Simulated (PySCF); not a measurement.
## Single-point calculation of GeHSCl

- system: GeHSCl, SMILES [SH][Ge][Cl]
- method: CCSD(T)/aug-pc-1, RHF (PySCF 2.14.0)

The geometry was optimised with HF/cc-pV(D+d)Z.

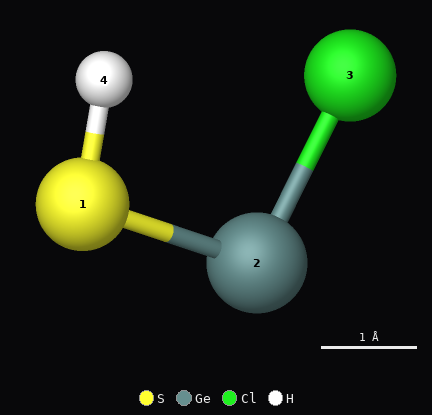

**Figure 1.** The input geometry (ball-and-stick view, seen at a tilt; atoms are numbered from 1 in the order of the input). Sticks mark near contacts. Bond lengths as drawn: Cl–Ge 2.21 Å, Ge–S 2.24 Å and H–S 1.34 Å.

The input (input.py)
```python
# [SH][Ge][Cl]
from pyscf import gto, scf, cc

mol = gto.M(
    atom=[
    ('S', (-0.394204, 1.208435, -0.671866)),
    ('Ge', (-0.996242, -0.920000, -0.315859)),
    ('Cl', (0.698343, -1.581606, 0.947799)),
    ('H', (0.747703, 1.232872, 0.019526)),
],
    max_memory=1860,
    verbose=3,
    basis='aug-pc-1',
)

mf = scf.RHF(mol)
mf.kernel()

mycc = cc.CCSD(mf, frozen=19)
mycc.kernel()
e_t = mycc.ccsd_t()
energy = mycc.e_tot + e_t
print('E = %.10f Eh' % energy)
```

Launched with:
```bash
OMP_NUM_THREADS=1 python input.py
```

The program's output
```
converged SCF energy = -2932.92007456903
E(CCSD) = -2933.330741383404  E_corr = -0.4106668143754372
CCSD(T) correction = -0.0151795749922349
E = -2933.3459209584 Eh
```

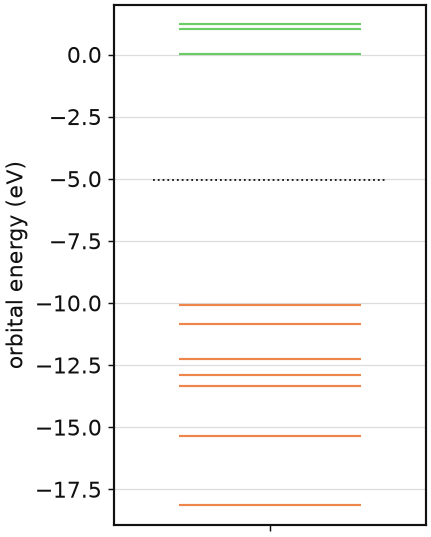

**Figure 2.** Orbital energies near the frontier (SCF reference); the dotted line parts filled from empty levels, and levels within 0.02 eV of each other stand side by side. Highest filled −10.07 eV, lowest empty 0.02 eV, 10.09 eV apart.

Results in brief

| quantity | value |
| --- | --- |
| outcome | converged |
| total energy | −2933.345921 hartree |
| SCF energy | −2932.920075 hartree |
| correlation energy | −0.425846 hartree |
| (T) correction | −0.015180 hartree |
| basis functions | 99 |
| T1 diagnostic | 0.013 |
| HOMO of the SCF reference | −10.07 eV |
| LUMO of the SCF reference | 0.02 eV |
| hardware | 1 thread of AMD EPYC (Zen 3), 189 GiB of memory available, shared host |
| wall time | 58 s |
| peak memory | 0.49 GiB |
